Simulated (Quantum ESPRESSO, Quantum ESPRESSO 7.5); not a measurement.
## graphene, 3 layers, AB stacking against a metal electrode: a series in the charge of the slab

What law, if any, do the results for graphene, 3 layers, AB stacking against a metal electrode follow against the charge of the slab?

Calculated with Quantum ESPRESSO 7.5; plane-wave DFT, PBE, GBRV ultrasoft pseudopotentials (geometry by pw.x at PBE-D3(BJ), GBRV ultrasoft).

## (1) Starting point

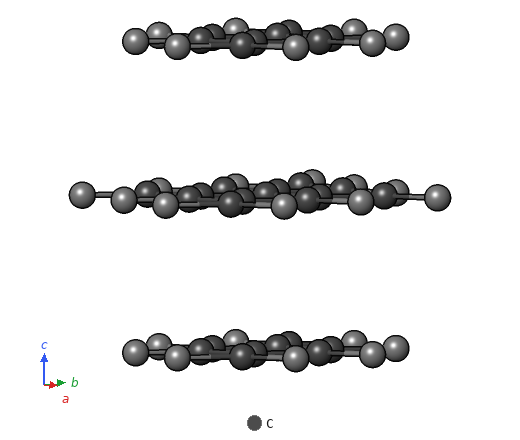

The cell as given, from the side, with the c axis up (carbon dark grey). 2×2×1 cells are drawn. Some periodic images of atoms are drawn too.

The cell holds 6 atoms: 6 C. Cell: a = 2.467 Å, b = 2.467 Å, c = 22.400 Å, α = 90.0°, β = 90.0°, γ = 120.0°. It derives from C. Vacuum lies along c.

Set-up: The slab is relaxed neutral under PBE-D3(BJ), then held. ESM with bc3: vacuum below and a metal electrode about 6 Å above the top atoms. Fermi-Dirac smearing of 0.004 Ry and a dense mesh. Charges are set per cell from the starting area.

Members 2, 3, 4.5, 6, 7 and 8 took the same steps and show in the table alone.

## (2) Relaxing cell and ions of the reference

What the set-up leaves free in this member is relaxed.

File ref.relax.in:

```
&control
  prefix = 'ref.relax'
  outdir = './out'
  pseudo_dir = './pseudo'
  nstep = 80
  forc_conv_thr = 0.0004
  calculation = 'vc-relax'
  etot_conv_thr = 1e-06
/
&system
  ibrav = 0
  nat = 6
  ntyp = 1
  ecutwfc = 50
  ecutrho = 250
  vdw_corr = 'grimme-d3'
  dftd3_version = 4
  occupations = 'smearing'
  smearing = 'fd'
  degauss = 0.004
/
&electrons
  conv_thr = 1e-09
  mixing_beta = 0.4
  electron_maxstep = 120
  mixing_mode = 'plain'
/
&ions
/
&cell
  cell_dofree = '2Dxy'
  press_conv_thr = 0.3
/
ATOMIC_SPECIES
  C   12.0110  c_pbe_v1.2.uspp.F.UPF
CELL_PARAMETERS angstrom
  2.46700000000000 0.00000000000000 0.00000000000000
  -1.23350000000000 2.13648467113621 0.00000000000000
  0.00000000000000 0.00000000000000 22.40000000000000
ATOMIC_POSITIONS crystal
  C   0.666666666700 0.333333333300 0.357142857143
  C   0.333333333300 0.666666666700 0.357142857143
  C   0.000000000000 0.000000000000 0.500000000000
  C   0.666666666700 0.333333333300 0.500000000000
  C   0.666666666700 0.333333333300 0.642857142857
  C   0.333333333300 0.666666666700 0.642857142857
K_POINTS automatic
  12 12 1 0 0 0
```

The run is started by

```
$ OMP_NUM_THREADS=1 mpirun -n 4 pw.x -nk 4 -in ref.relax.in > ref.relax.out
```

What it wrote:

```text
Program PWSCF v.7.5 starts
[citation notice left out]

     Parallel version (MPI & OpenMP), running on       4 processor cores
     Number of MPI processes:                 4
     Threads/MPI process:                     1

     MPI processes distributed on     1 nodes
[...]
Current dimensions of program PWSCF are:
     Max number of different atomic species (ntypx) = 10
     Max number of k-points (npk) =  40000
     Max angular momentum in pseudopotentials (lmaxx) =  4
     Message from routine setup:
     using ibrav=0 with symmetry is DISCOURAGED, use correct ibrav instead

     K-points division:     npool     =       4
     Subspace diagonalization in iterative solution of the eigenvalue problem:
     a serial algorithm will be used

     G-vector sticks info
     --------------------
     sticks:   dense  smooth     PW     G-vecs:    dense   smooth      PW
     Sum         379     301     91                53235    38147    6737

     Using Slab Decomposition

     bravais-lattice index     =            0
     lattice parameter (alat)  =       4.6620  a.u.
     unit-cell volume          =     796.7344 (a.u.)^3
     number of atoms/cell      =            6
     number of atomic types    =            1
     number of electrons       =        24.00
     number of Kohn-Sham states=           16
     kinetic-energy cutoff     =      50.0000  Ry
     charge density cutoff     =     250.0000  Ry
     scf convergence threshold =      1.0E-09
     mixing beta               =       0.4000
     number of iterations used =            8  plain     mixing
     energy convergence thresh.=      1.0E-06
     force convergence thresh. =      4.0E-04
     press convergence thresh. =      3.0E-01
     Exchange-correlation= SLA  PW   PBE  PBE
                           (   1   4   3   4   0   0   0)
     nstep                     =           80

     celldm(1)=   4.661954  celldm(2)=   0.000000  celldm(3)=   0.000000
     celldm(4)=   0.000000  celldm(5)=   0.000000  celldm(6)=   0.000000

     crystal axes: (cart. coord. in units of alat)
               a(1) = (   1.000000   0.000000   0.000000 )
               a(2) = (  -0.500000   0.866025   0.000000 )
               a(3) = (   0.000000   0.000000   9.079854 )

     reciprocal axes: (cart. coord. in units 2 pi/alat)
               b(1) = (  1.000000  0.577350 -0.000000 )
               b(2) = (  0.000000  1.154701  0.000000 )
               b(3) = (  0.000000 -0.000000  0.110134 )

     PseudoPot. # 1 for C  read from file:
     ./pseudo/c_pbe_v1.2.uspp.F.UPF
     Pseudo is Ultrasoft + core correction, Zval =  4.0
     Generated by new atomic code, or converted to UPF format
     Using radial grid of  721 points,  4 beta functions with:
                l(1) =   0
                l(2) =   0
                l(3) =   1
                l(4) =   1
     Q(r) pseudized with  8 coefficients,  rinner =    1.100   1.100   1.100

     atomic species   valence    mass     pseudopotential
     C                 4.00    12.01100     C ( 1.00)

     12 Sym. Ops. (no inversion) found

   Cartesian axes

     site n.     atom                  positions (alat units)
         1        C      tau(   1) = (   0.5000000   0.2886751   3.2428050  )
         2        C      tau(   2) = (  -0.0000000   0.5773503   3.2428050  )
         3        C      tau(   3) = (   0.0000000   0.0000000   4.5399270  )
         4        C      tau(   4) = (   0.5000000   0.2886751   4.5399270  )
         5        C      tau(   5) = (   0.5000000   0.2886751   5.8370490  )
         6        C      tau(   6) = (  -0.0000000   0.5773503   5.8370490  )

     --------------------------------------------
     DFT-D3 Dispersion Correction (3-body terms):
     --------------------------------------------
       Reference C6 values for interpolation:

         atom   Coordination number   C6
         C          0.000            98.23
         C          0.987            86.49
         C          1.998            58.72
         C          2.999            51.56
         C          3.984            36.41

       Values used:

         atom   Coordination number  R0_AB[au]  C6      C8
         C          3.315            2.750     48.27   1396.05
         C          3.314            2.750     48.28   1396.31
         C          3.323            2.750     48.10   1391.19
         C          3.324            2.750     48.08   1390.65
         C          3.315            2.750     48.27   1396.05
         C          3.314            2.750     48.28   1396.31

         Molecular C6 ( Ry / a.u.^6 ) =      1735.69

     number of k points=    19  Fermi-Dirac smearing, width (Ry)=  0.0040
                       cart. coord. in units 2pi/alat
        k(    1) = (   0.0000000   0.0000000   0.0000000), wk =   0.0138889
        k(    2) = (   0.0000000   0.0962250   0.0000000), wk =   0.0833333
        k(    3) = (   0.0000000   0.1924501   0.0000000), wk =   0.0833333
        k(    4) = (   0.0000000   0.2886751   0.0000000), wk =   0.0833333
        k(    5) = (   0.0000000   0.3849002   0.0000000), wk =   0.0833333
        k(    6) = (   0.0000000   0.4811252   0.0000000), wk =   0.0833333
        k(    7) = (   0.0000000  -0.5773503   0.0000000), wk =   0.0416667
        k(    8) = (   0.0833333   0.1443376   0.0000000), wk =   0.0833333
        k(    9) = (   0.0833333   0.2405626   0.0000000), wk =   0.1666667
        k(   10) = (   0.0833333   0.3367877   0.0000000), wk =   0.1666667
[...]
k(   19) = (   0.3333333   0.5773503   0.0000000), wk =   0.0277778

     Dense  grid:    53235 G-vectors     FFT dimensions: (  24,  24, 216)

     Smooth grid:    38147 G-vectors     FFT dimensions: (  24,  24, 192)

     Estimated max dynamical RAM per process >      54.13 MB

     Estimated total dynamical RAM >     177.54 MB

     Initial potential from superposition of free atoms

     starting charge      23.9998, renormalised to      24.0000

     negative rho (up, down):  1.920E-04 0.000E+00
     Starting wfcs are   24 randomized atomic wfcs

     total cpu time spent up to now is        0.7 secs

     per-process dynamical memory:    44.4 Mb

     Self-consistent Calculation

     iteration #  1     ecut=    50.00 Ry     beta= 0.40
     Davidson diagonalization with overlap
     ethr =  1.00E-02,  avg # of iterations =  2.6

     negative rho (up, down):  1.018E-04 0.000E+00

     total cpu time spent up to now is        1.6 secs

     total energy              =     -69.02052059 Ry
     estimated scf accuracy    <       0.54194771 Ry

[...]
2.464366876  -0.000000000   0.000000000
  -1.232183438   2.134204319   0.000000000
   0.000000000   0.000000000  22.400000000

ATOMIC_POSITIONS (crystal)
C                0.6666666667        0.3333333333        0.3570590688
C                0.3333333333        0.6666666667        0.3570127386
C                0.0000000000        0.0000000000        0.5000000000
C                0.6666666667        0.3333333333        0.5000000000
C                0.6666666667        0.3333333333        0.6429409312
C                0.3333333333        0.6666666667        0.6429872614

[...]
NEW-OLD atomic charge density approx. for the potential
     New effective cutoffs (rho, wfc):  250.35   50.10

     negative rho (up, down):  1.424E-05 0.000E+00

     total cpu time spent up to now is       15.4 secs

     per-process dynamical memory:    50.4 Mb

     Self-consistent Calculation

     iteration #  1     ecut=    50.00 Ry     beta= 0.40
     Davidson diagonalization with overlap
     ethr =  1.00E-06,  avg # of iterations =  2.0

     Threshold (ethr) on eigenvalues was too large:
     Diagonalizing with lowered threshold

     Davidson diagonalization with overlap
     ethr =  2.30E-08,  avg # of iterations =  2.3

     negative rho (up, down):  1.447E-05 0.000E+00

     total cpu time spent up to now is       16.9 secs

     total energy              =     -68.99491519 Ry
     estimated scf accuracy    <       0.00000647 Ry

[...]
iteration #  7     ecut=    50.00 Ry     beta= 0.40
[...]
negative rho (up, down):  1.546E-05 0.000E+00

[...]
End of self-consistent calculation

[...]
the Fermi energy is     0.7722 ev

!    total energy              =     -68.99491607 Ry
     estimated scf accuracy    <          1.3E-11 Ry
     smearing contrib. (-TS)   =      -0.00030512 Ry
     internal energy E=F+TS    =     -68.99461095 Ry

     The total energy is F=E-TS. E is the sum of the following terms:
     one-electron contribution =    -960.16933876 Ry
     hartree contribution      =     486.53320552 Ry
     xc contribution           =     -21.82976566 Ry
     ewald contribution        =     426.52973413 Ry
     DFT-D3 Dispersion         =      -0.05844619 Ry

     convergence has been achieved in   7 iterations

     negative rho (up, down):  1.546E-05 0.000E+00

     Forces acting on atoms (cartesian axes, Ry/au):

     atom    1 type  1   force =    -0.00000000   -0.00000000   -0.00183003
     atom    2 type  1   force =    -0.00000000   -0.00000000   -0.00163632
     atom    3 type  1   force =     0.00000000    0.00000000    0.00000000
     atom    4 type  1   force =     0.00000000    0.00000000    0.00000000
     atom    5 type  1   force =     0.00000000    0.00000000    0.00183003
     atom    6 type  1   force =    -0.00000000   -0.00000000    0.00163632

     Total force =     0.003472     Total SCF correction =     0.000005

     Computing stress (Cartesian axis) and pressure

     negative rho (up, down):  1.546E-05 0.000E+00
          total   stress  (Ry/bohr**3)                   (kbar)     P=        3.40
   0.00000917   0.00000000   0.00000000            1.35        0.00        0.00
   0.00000000   0.00000917   0.00000000            0.00        1.35        0.00
  -0.00000000  -0.00000000   0.00005093           -0.00       -0.00        7.49

     Energy error            =      1.8E-05 Ry
     Gradient error          =      1.8E-03 Ry/Bohr
     Cell gradient error     =      1.3E+00 kbar

     number of scf cycles    =   3
     number of bfgs steps    =   2

     enthalpy           old  =     -68.9948983193 Ry
     enthalpy           new  =     -68.9949160723 Ry

     CASE: enthalpy          _new < enthalpy          _old

     new trust radius        =       0.0034640820 bohr
     new conv_thr            =            4.6E-11 Ry

     new unit-cell volume =    794.82861 a.u.^3 (   117.78145 Ang^3 )
     density =      1.01602 g/cm^3

CELL_PARAMETERS (angstrom)
   2.464047760  -0.000000000   0.000000000
  -1.232023880   2.133927956   0.000000000
   0.000000000   0.000000000  22.400000000

ATOMIC_POSITIONS (crystal)
C                0.6666666667        0.3333333333        0.3569897914
C                0.3333333333        0.6666666667        0.3569309032
C                0.0000000000        0.0000000000        0.5000000000
C                0.6666666667        0.3333333333        0.5000000000
C                0.6666666667        0.3333333333        0.6430102086
C                0.3333333333        0.6666666667        0.6430690968

[...]
NEW-OLD atomic charge density approx. for the potential
     New effective cutoffs (rho, wfc):  250.41   50.11

     negative rho (up, down):  1.361E-05 0.000E+00

     total cpu time spent up to now is       21.4 secs

     per-process dynamical memory:    50.4 Mb

[...]
!    total energy              =     -68.99493549 Ry
[...]
Total force =     0.003470     Total SCF correction =     0.000009
[...]
number of bfgs steps    =   3
[...]
new trust radius        =       0.0051961230 bohr
[...]
!    total energy              =     -68.99496530 Ry
[...]
Total force =     0.003488     Total SCF correction =     0.000014
[...]
number of bfgs steps    =   4
[...]
new trust radius        =       0.0077941846 bohr
[...]
!    total energy              =     -68.99501019 Ry
[...]
Total force =     0.003529     Total SCF correction =     0.000002
[...]
number of bfgs steps    =   5
[...]
new trust radius        =       0.0116912768 bohr
[...]
!    total energy              =     -68.99507655 Ry
[...]
Total force =     0.003589     Total SCF correction =     0.000002
[...]
number of bfgs steps    =   6
[...]
new trust radius        =       0.0175369152 bohr
[...]
!    total energy              =     -68.99517251 Ry
[...]
Total force =     0.003667     Total SCF correction =     0.000013
[...]
number of bfgs steps    =   7
[...]
new trust radius        =       0.0263053729 bohr
[...]
!    total energy              =     -68.99530681 Ry
[...]
Total force =     0.003750     Total SCF correction =     0.000006
[...]
number of bfgs steps    =   8
[...]
new trust radius        =       0.0394580593 bohr
[...]
!    total energy              =     -68.99548595 Ry
[...]
Total force =     0.003800     Total SCF correction =     0.000008
[...]
number of bfgs steps    =   9
[...]
new trust radius        =       0.0591870890 bohr
[...]
!    total energy              =     -68.99570448 Ry
[...]
Total force =     0.003728     Total SCF correction =     0.000002
[...]
number of bfgs steps    =  10
[...]
new trust radius        =       0.0887806335 bohr
[...]
Self-consistent Calculation

     iteration #  1     ecut=    50.00 Ry     beta= 0.40
     Davidson diagonalization with overlap
     ethr =  1.00E-06,  avg # of iterations =  7.8

     negative rho (up, down):  8.278E-05 0.000E+00

     total cpu time spent up to now is       77.8 secs

     total energy              =     -68.99481545 Ry
     estimated scf accuracy    <       0.00662222 Ry

[...]
iteration #  5     ecut=    50.00 Ry     beta= 0.40
[...]
[key lines of the parts left out:]
total energy              =     -68.99590740 Ry
the Fermi energy is     0.7963 ev
convergence has been achieved in  11 iterations
```

It took 2.2 min on 4 MPI ranks of Arm Neoverse V1, shared host; peak memory 0.38 GiB; 9 min of CPU time.

Relaxation path:

```
step  energy less that of the first step (eV)  largest force (eV/Å)  volume (Å³)
   1                                   0.0000                0.0606       118.06
   2                                  -0.0005                0.0496       117.87
   3                                  -0.0007                0.0471       117.81
   4                                  -0.0010                0.0513       117.78
   5                                  -0.0014                0.0553       117.75
   6                                  -0.0020                0.0593       117.72
   7                                  -0.0029                0.0629       117.69
   8                                  -0.0042                0.0661       117.66
   9                                  -0.0060                0.0682       117.63
  10                                  -0.0085                0.0680       117.61
  11                                  -0.0115                0.0638       117.61
  12                                  -0.0145                0.0519       117.63
  13                                  -0.0161                0.0306       117.72
  14                                  -0.0163                0.0193       117.78
  15                                  -0.0163                0.0099       117.84
  16                                  -0.0164                0.0021       117.88
  17                                  -0.0164                0.0005       117.89
  18                                  -0.0164                0.0005       117.89
```

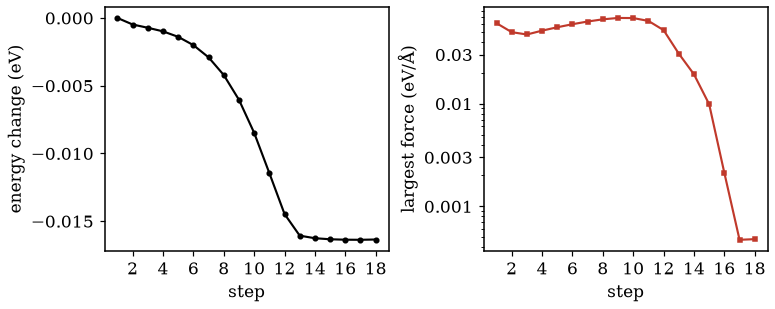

Energy and largest force along the relaxation.

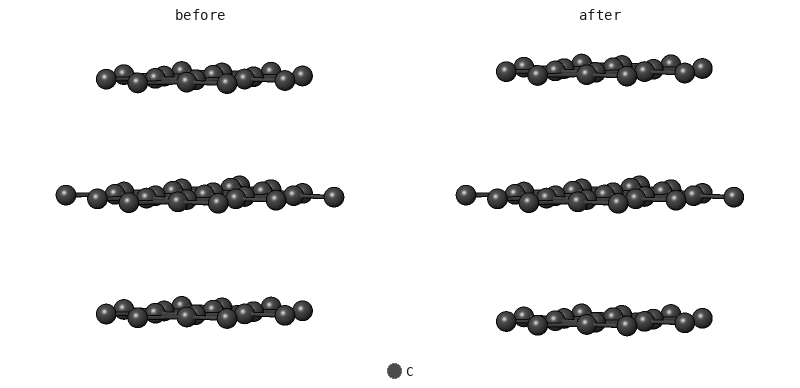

The structure before and after the relaxation, drawn at the same scale.

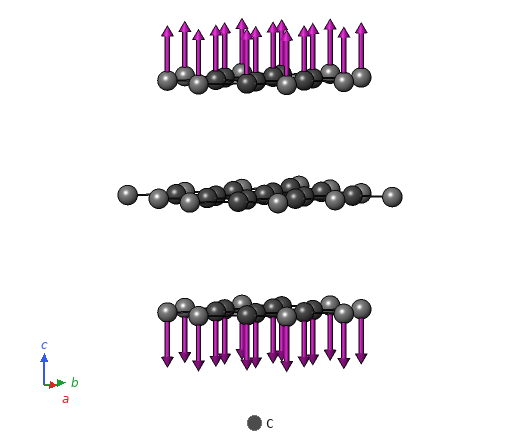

Displacements in the relaxation, exaggerated, measured against the changing cell; the longest in the cell stands for 0.20 Å. 2×2×1 cells are drawn. Some periodic images of atoms are drawn too.

```
cell as run  before  after  change
      a (Å)   2.467  2.465  -0.1 %
      b (Å)   2.467  2.465  -0.1 %
```

The atoms that moved most (Å, along periodic axes as changes of fractional coordinates times the final cell, across vacuum about the mean position):

```
atom     dx     dy      dz  length
  C2  0.000  0.000  -0.204   0.204
  C6  0.000  0.000   0.204   0.204
  C1  0.000  0.000  -0.203   0.203
  C5  0.000  0.000   0.203   0.203
```

Final coordinates:

```xyz
6
Lattice="2.4652 0.0000 0.0000 -1.2326 2.1350 0.0000 0.0000 0.0000 22.4000" Properties=species:S:1:pos:R:3
C     1.2326    0.7117    7.7967
C     0.0000    1.4233    7.7962
C     0.0000    0.0000   11.2000
C     1.2326    0.7117   11.2000
C     1.2326    0.7117   14.6033
C     0.0000    1.4233   14.6038
```

 The last row is no step: it is a fresh SCF in the final cell with a new plane-wave basis, +0 meV from the row before.

This step gave:

* free energy: -938.7393 eV
* energy at zero smearing: -938.7372 eV
* Fermi energy: 0.7887 eV

(Continued in part 2 of 3.)

[Logs are printed without paths, hosts, clocks, repeated set-up lines and the standing remarks that a program may print on its own settings, such as how far it seeks lower states.]

[Hosts, paths, dates, database ids (printed as entryN), source tags and the programs' standing remarks are cut or masked in the printed files.]

[Maps of the electrostatic potential energy from the unnamed code leave out the sawtooth potential of an applied field or a dipole correction, so their vacuum need not be flat; planar profiles and work functions include it.]
